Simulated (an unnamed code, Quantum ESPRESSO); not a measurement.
# 2H-VSSe, 1 layer: simulated STM images, part 2 of 5

Wanted: constant-height and constant-current maps of 2H-VSSe, 1 layer.

Quantum ESPRESSO 7.5; plane-wave DFT, LDA, GBRV ultrasoft pseudopotentials; geometry and cross-check by the unnamed code with PAW datasets.

So far. Step 2 (Geometry from the unnamed code): The relaxation lowers the energy by 85 meV an atom.

### Step 3. Ground state

The faces differ, yet the run goes without a dipole correction: the window maps sit close to the surface, but its vacuum levels are no clean work functions.

Level of this step: plane-wave DFT, LDA, GBRV ultrasoft pseudopotentials (Quantum ESPRESSO 7.5).

Input file scf.in:

```
&control
  prefix = 'scf'
  outdir = './out'
  pseudo_dir = './pseudo'
  calculation = 'scf'
  tprnfor = .true.
/
&system
  ibrav = 0
  nat = 3
  ntyp = 3
  ecutwfc = 40
  ecutrho = 200
  occupations = 'smearing'
  smearing = 'gaussian'
  degauss = 0.01
  nspin = 2
  starting_magnetization(2) = 0.17
/
&electrons
  conv_thr = 1e-07
  mixing_beta = 0.4
  electron_maxstep = 120
  mixing_mode = 'local-TF'
/
ATOMIC_SPECIES
  Se  78.9710  se_lda_v1.uspp.F.UPF
  V   50.9415  v_lda_v1.4.uspp.F.UPF
  S   32.0600  s_lda_v1.4.uspp.F.UPF
CELL_PARAMETERS angstrom
  3.25000000000033 0.00000000000000 0.00000000000000
  -1.62500000000017 2.81458256229971 0.00000000000000
  0.00000000000000 0.00000000000000 19.36609278990000
ATOMIC_POSITIONS crystal
  Se  0.333333333333 0.666666666667 0.420216488717
  V   0.000000000000 -0.000000000000 0.506083780956
  S   0.333333333333 0.666666666667 0.579502939827
K_POINTS automatic
  12 12 1 0 0 0
```

On the command line:

```sh
OMP_NUM_THREADS=1 mpirun -n 4 pw.x -nk 4 -in scf.in > scf.out
```

The program printed:

```text
Program PWSCF v.7.5 starts
[citation notice left out]

     Parallel version (MPI & OpenMP), running on       4 processor cores
     Number of MPI processes:                 4
     Threads/MPI process:                     1

     MPI processes distributed on     1 nodes
[...]
Current dimensions of program PWSCF are:
     Max number of different atomic species (ntypx) = 10
     Max number of k-points (npk) =  40000
     Max angular momentum in pseudopotentials (lmaxx) =  4
     Message from routine setup:
     using ibrav=0 with symmetry is DISCOURAGED, use correct ibrav instead

     K-points division:     npool     =       4
     Subspace diagonalization in iterative solution of the eigenvalue problem:
     a serial algorithm will be used

     G-vector sticks info
     --------------------
     sticks:   dense  smooth     PW     G-vecs:    dense   smooth      PW
     Sum         511     421    121                57003    41031    6909

     Using Slab Decomposition

     bravais-lattice index     =            0
     lattice parameter (alat)  =       6.1416  a.u.
     unit-cell volume          =    1195.4625 (a.u.)^3
     number of atoms/cell      =            3
     number of atomic types    =            3
     number of electrons       =        25.00
     number of Kohn-Sham states=           17
     kinetic-energy cutoff     =      40.0000  Ry
     charge density cutoff     =     200.0000  Ry
     scf convergence threshold =      1.0E-07
     mixing beta               =       0.4000
     number of iterations used =            8  local-TF  mixing
     Exchange-correlation=  SLA  PZ   NOGX NOGC
                           (   1   1   0   0   0   0   0)

     celldm(1)=   6.141610  celldm(2)=   0.000000  celldm(3)=   0.000000
     celldm(4)=   0.000000  celldm(5)=   0.000000  celldm(6)=   0.000000

     crystal axes: (cart. coord. in units of alat)
               a(1) = (   1.000000   0.000000   0.000000 )
               a(2) = (  -0.500000   0.866025   0.000000 )
               a(3) = (   0.000000   0.000000   5.958798 )

     reciprocal axes: (cart. coord. in units 2 pi/alat)
               b(1) = (  1.000000  0.577350 -0.000000 )
               b(2) = (  0.000000  1.154701  0.000000 )
               b(3) = (  0.000000 -0.000000  0.167819 )

     PseudoPot. # 1 for Se read from file:
     ./pseudo/se_lda_v1.uspp.F.UPF
     Pseudo is Ultrasoft + core correction, Zval =  6.0
     Generated by new atomic code, or converted to UPF format
     Using radial grid of  877 points,  6 beta functions with:
                l(1) =   0
                l(2) =   0
                l(3) =   1
                l(4) =   1
                l(5) =   2
                l(6) =   2
     Q(r) pseudized with  8 coefficients,  rinner =    1.300   1.300   1.300
                                                       1.300   1.300

     PseudoPot. # 2 for V  read from file:
     ./pseudo/v_lda_v1.4.uspp.F.UPF
     Pseudo is Ultrasoft + core correction, Zval = 13.0
     Generated by new atomic code, or converted to UPF format
     Using radial grid of  853 points,  6 beta functions with:
                l(1) =   0
                l(2) =   0
                l(3) =   1
                l(4) =   1
                l(5) =   2
                l(6) =   2
     Q(r) pseudized with  8 coefficients,  rinner =    1.100   1.100   1.100
                                                       1.100   1.100

     PseudoPot. # 3 for S  read from file:
     ./pseudo/s_lda_v1.4.uspp.F.UPF
     Pseudo is Ultrasoft + core correction, Zval =  6.0
     Generated by new atomic code, or converted to UPF format
     Using radial grid of  907 points,  6 beta functions with:
                l(1) =   0
                l(2) =   0
                l(3) =   1
                l(4) =   1
                l(5) =   2
                l(6) =   2
     Q(r) pseudized with  8 coefficients,  rinner =    1.300   1.300   1.300
                                                       1.300   1.300

     atomic species   valence    mass     pseudopotential
     Se                6.00    78.97100     Se( 1.00)
     V                13.00    50.94150     V ( 1.00)
     S                 6.00    32.06000     S ( 1.00)

     Starting magnetic structure
     atomic species   magnetization
     Se              0.000
     V               0.170
     S               0.000

      6 Sym. Ops. (no inversion) found

   Cartesian axes

     site n.     atom                  positions (alat units)
         1        Se     tau(   1) = (  -0.0000000   0.5773503   2.5039851  )
         2        V      tau(   2) = (   0.0000000   0.0000000   3.0156509  )
         3        S      tau(   3) = (  -0.0000000   0.5773503   3.4531408  )

     number of k points=    19  Gaussian smearing, width (Ry)=  0.0100
                       cart. coord. in units 2pi/alat
        k(    1) = (   0.0000000   0.0000000   0.0000000), wk =   0.0069444
        k(    2) = (   0.0000000   0.0962250   0.0000000), wk =   0.0416667
        k(    3) = (   0.0000000   0.1924501   0.0000000), wk =   0.0416667
        k(    4) = (   0.0000000   0.2886751   0.0000000), wk =   0.0416667
        k(    5) = (   0.0000000   0.3849002   0.0000000), wk =   0.0416667
        k(    6) = (   0.0000000   0.4811252   0.0000000), wk =   0.0416667
        k(    7) = (   0.0000000  -0.5773503   0.0000000), wk =   0.0208333
        k(    8) = (   0.0833333   0.1443376   0.0000000), wk =   0.0416667
        k(    9) = (   0.0833333   0.2405626   0.0000000), wk =   0.0833333
        k(   10) = (   0.0833333   0.3367877   0.0000000), wk =   0.0833333
[...]
k(   19) = (   0.3333333   0.5773503   0.0000000), wk =   0.0138889

     Dense  grid:    57003 G-vectors     FFT dimensions: (  27,  27, 180)

     Smooth grid:    41031 G-vectors     FFT dimensions: (  25,  25, 150)

     Generating pointlists ...
     new r_m :   0.3182 (alat units)  1.9544 (a.u.) for type    1
     new r_m :   0.2988 (alat units)  1.8352 (a.u.) for type    2
     new r_m :   0.2988 (alat units)  1.8352 (a.u.) for type    3

     Initial potential from superposition of free atoms

     starting charge      24.9989, renormalised to      25.0000

     negative rho (up, down):  8.597E-04 6.204E-04
     Starting wfcs are   18 randomized atomic wfcs

     Self-consistent Calculation

[...]
absolute magnetization    =     1.03 Bohr mag/cell

     iteration #  4     ecut=    40.00 Ry     beta= 0.40
[...]
negative rho (up, down):  5.148E-04 1.249E-03

[...]
total energy              =    -212.52899461 Ry
     estimated scf accuracy    <       0.00522555 Ry

     total magnetization       =     0.78 Bohr mag/cell
     absolute magnetization    =     1.00 Bohr mag/cell

     iteration #  5     ecut=    40.00 Ry     beta= 0.40
[...]
negative rho (up, down):  5.348E-04 1.213E-03

[...]
total energy              =    -212.52995424 Ry
     estimated scf accuracy    <       0.00186034 Ry

     total magnetization       =     0.70 Bohr mag/cell
     absolute magnetization    =     0.83 Bohr mag/cell

     iteration #  6     ecut=    40.00 Ry     beta= 0.40
[...]
negative rho (up, down):  5.896E-04 1.159E-03

[...]
total energy              =    -212.52939368 Ry
     estimated scf accuracy    <       0.00136278 Ry

     total magnetization       =     0.69 Bohr mag/cell
     absolute magnetization    =     0.82 Bohr mag/cell

     iteration #  7     ecut=    40.00 Ry     beta= 0.40
[...]
negative rho (up, down):  6.401E-04 1.107E-03

[...]
total energy              =    -212.52954435 Ry
     estimated scf accuracy    <       0.00063929 Ry

     total magnetization       =     0.61 Bohr mag/cell
     absolute magnetization    =     0.71 Bohr mag/cell

     iteration #  8     ecut=    40.00 Ry     beta= 0.40
[...]
negative rho (up, down):  2.291E-03 2.856E-03

[...]
total energy              =    -212.52956487 Ry
     estimated scf accuracy    <       0.00046043 Ry

     total magnetization       =     0.60 Bohr mag/cell
     absolute magnetization    =     0.67 Bohr mag/cell

     iteration #  9     ecut=    40.00 Ry     beta= 0.40
[...]
negative rho (up, down):  1.738E-03 2.297E-03

[...]
total energy              =    -212.52959102 Ry
     estimated scf accuracy    <       0.00012086 Ry

     total magnetization       =     0.56 Bohr mag/cell
     absolute magnetization    =     0.65 Bohr mag/cell

     iteration # 10     ecut=    40.00 Ry     beta= 0.40
[...]
negative rho (up, down):  1.124E-03 1.674E-03

[...]
total energy              =    -212.52963800 Ry
     estimated scf accuracy    <       0.00005005 Ry

     total magnetization       =     0.57 Bohr mag/cell
     absolute magnetization    =     0.66 Bohr mag/cell

     iteration # 11     ecut=    40.00 Ry     beta= 0.40
[...]
negative rho (up, down):  9.251E-04 1.484E-03

[...]
total energy              =    -212.52965530 Ry
     estimated scf accuracy    <       0.00000760 Ry

     total magnetization       =     0.59 Bohr mag/cell
     absolute magnetization    =     0.68 Bohr mag/cell

     iteration # 12     ecut=    40.00 Ry     beta= 0.40
[...]
negative rho (up, down):  7.297E-04 1.325E-03

[...]
total energy              =    -212.52966255 Ry
     estimated scf accuracy    <       0.00000187 Ry

     total magnetization       =     0.59 Bohr mag/cell
     absolute magnetization    =     0.68 Bohr mag/cell

     iteration # 13     ecut=    40.00 Ry     beta= 0.40
[...]
negative rho (up, down):  7.358E-04 1.336E-03

[...]
total energy              =    -212.52966561 Ry
     estimated scf accuracy    <       0.00000075 Ry

     total magnetization       =     0.60 Bohr mag/cell
     absolute magnetization    =     0.69 Bohr mag/cell

     iteration # 14     ecut=    40.00 Ry     beta= 0.40
[...]
negative rho (up, down):  7.205E-04 1.336E-03

[...]
total energy              =    -212.52966435 Ry
     estimated scf accuracy    <       0.00000082 Ry

     total magnetization       =     0.60 Bohr mag/cell
     absolute magnetization    =     0.69 Bohr mag/cell

     iteration # 15     ecut=    40.00 Ry     beta= 0.40
[...]
negative rho (up, down):  7.176E-04 1.334E-03

[...]
total energy              =    -212.52966728 Ry
     estimated scf accuracy    <       0.00000021 Ry

     total magnetization       =     0.61 Bohr mag/cell
     absolute magnetization    =     0.71 Bohr mag/cell

     iteration # 16     ecut=    40.00 Ry     beta= 0.40
[...]
negative rho (up, down):  7.090E-04 1.328E-03

     Magnetic moment per site  (integrated on atomic sphere of radius R)
     atom   1 (R=0.318)  charge=  3.7538  magn= -0.0222
     atom   2 (R=0.299)  charge= 10.6948  magn=  0.4990
     atom   3 (R=0.299)  charge=  3.9479  magn=  0.0041

[...]
End of self-consistent calculation

 ------ SPIN UP ------------

          k = 0.0000 0.0000 0.0000 (  5161 PWs)   bands (ev):

   -65.3165 -39.4678 -39.4678 -39.4487 -15.5270 -14.2865  -6.5271  -3.3965
    -3.3965  -3.0042  -2.1305  -2.1305  -1.0805   1.1984   1.1984   1.4824
     1.4824

          k = 0.0000 0.0962 0.0000 (  5097 PWs)   bands (ev):

   -65.3157 -39.4757 -39.4696 -39.4472 -15.4346 -14.2228  -6.4286  -3.6625
    -3.3634  -3.0490  -2.2289  -2.1804  -1.1219   0.9667   1.0827   1.2122
     1.4050

          k = 0.0000 0.1925 0.0000 (  5089 PWs)   bands (ev):

   -65.3136 -39.4974 -39.4747 -39.4430 -15.1684 -14.0404  -6.1554  -4.2652
    -3.3958  -3.3097  -2.4210  -2.3530  -1.3057   0.4021   0.7728   0.9171
     1.5298

          k = 0.0000 0.2887 0.0000 (  5103 PWs)   bands (ev):

   -65.3106 -39.5268 -39.4816 -39.4374 -14.7650 -13.7672  -5.8125  -5.0045
    -4.1418  -3.3706  -2.5668  -2.4794  -1.6345   0.1420   0.5072   0.8494
     1.7142

          k = 0.0000 0.3849 0.0000 (  5099 PWs)   bands (ev):

   -65.3076 -39.5561 -39.4885 -39.4317 -14.2982 -13.4577  -6.0561  -5.2166
    -5.0015  -3.5545  -2.6908  -2.3567  -1.8843   0.1168   0.1576   1.1744
     1.8466

          k = 0.0000 0.4811 0.0000 (  5112 PWs)   bands (ev):

   -65.3054 -39.5774 -39.4935 -39.4276 -13.8973 -13.1992  -6.6891  -5.6936
    -4.9636  -3.7149  -2.7336  -2.2131  -1.9081  -0.0652   0.1275   1.5112
     1.9174

[...]
the Fermi energy is    -1.3874 ev

!    total energy              =    -212.52966733 Ry
     estimated scf accuracy    <       0.00000006 Ry
     smearing contrib. (-TS)   =      -0.00160426 Ry
     internal energy E=F+TS    =    -212.52806307 Ry

     The total energy is F=E-TS. E is the sum of the following terms:
     one-electron contribution =    -980.65519228 Ry
     hartree contribution      =     490.62957995 Ry
     xc contribution           =     -57.07345597 Ry
     ewald contribution        =     334.57100522 Ry

     total magnetization       =     0.62 Bohr mag/cell
     absolute magnetization    =     0.71 Bohr mag/cell

     convergence has been achieved in  16 iterations

     negative rho (up, down):  7.090E-04 1.328E-03

     Forces acting on atoms (cartesian axes, Ry/au):

     atom    1 type  1   force =     0.00000000    0.00000000    0.02507495
     atom    2 type  2   force =    -0.00000000   -0.00000000    0.00556968
     atom    3 type  3   force =     0.00000000    0.00000000   -0.03064463

     Total force =     0.039986     Total SCF correction =     0.000281

[...]
=------------------------------------------------------------------------------=
   JOB DONE.
=------------------------------------------------------------------------------=
```

Numbers from this step:

* free energy: -2891.6134 eV
* energy at zero smearing: -2891.6025 eV
* Fermi energy: -1.387 eV
* magnetization: 0.62 μB
* absolute magnetization: 0.71 μB
* site moments: -0.0222, 0.499, 0.0041 μB

### Step 4. Electrostatic potential

The electrostatic potential (plot_num = 11) is written and averaged over planes.

Input file pot.in:

```
&inputpp
  prefix = 'scf'
  outdir = './out'
  filplot = 'pot.dat'
  plot_num = 11
/
```

On the command line:

```sh
OMP_NUM_THREADS=1 mpirun -n 4 pp.x -in pot.in > pot.out
```

The program printed:

```text
[banner, memory and clock lines left out]
Program POST-PROC v.7.5 starts

          URL

     ./out/scf.save/

     IMPORTANT: XC functional enforced from input :
     Exchange-correlation= PZ
                           (   1   1   0   0   0   0   0)
     Any further DFT definition will be discarded
     Please, verify this is what you really want

     negative rho (up, down):  7.090E-04 1.328E-03

     Calling punch_plot, plot_num =  11
     Writing data to file  pot.dat
     Message from routine chdens:
     namelist plot not found or invalid, exiting
```

Read from the output:

- slope of the potential above: -0.02046 eV/Å
- upper vacuum line continued to the top atoms, over the Fermi level: 6.053 eV
- slope of the potential below: -0.02050 eV/Å
- lower vacuum line continued to the bottom atoms, over the Fermi level: 5.720 eV

Electrostatic potential energy of an electron; zero at the Fermi level. Potential energy, planar mean against z:

| z (Å) | potential energy, planar mean (eV) |
| --- | --- |
| 0 | 5.89 |
| 2 | 5.85 |
| 4 | 5.80 |
| 6 | 5.67 |
| 8 | -15.5 |
| 10 | -12.7 |
| 12 | 1.76 |
| 14 | 5.99 |
| 16 | 5.96 |
| 18 | 5.91 |

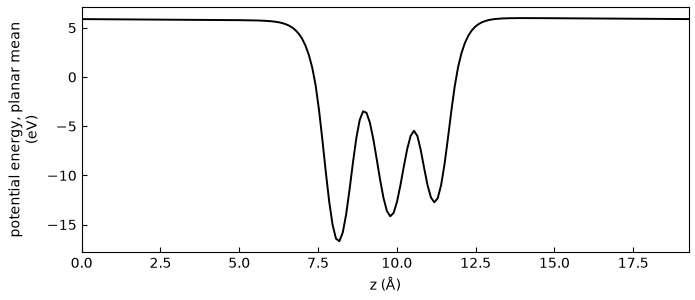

Potential energy, planar mean, plotted against z.

The vacuum slopes by 20 meV/Å, alike on both sides: the field of the images of an uncorrected polar slab, so these levels are no clean work functions.

[end of part 2 of 5]

[Logs are printed without paths, hosts, clocks, repeated set-up lines and the standing remarks that a program may print on its own settings, such as how far it seeks lower states.]

[Hosts, paths, dates, database ids (printed as entryN), source tags and the programs' standing remarks are cut or masked in the printed files.]

[Maps of the electrostatic potential energy from the unnamed code leave out the sawtooth potential of an applied field or a dipole correction, so their vacuum need not be flat; planar profiles and work functions include it.]
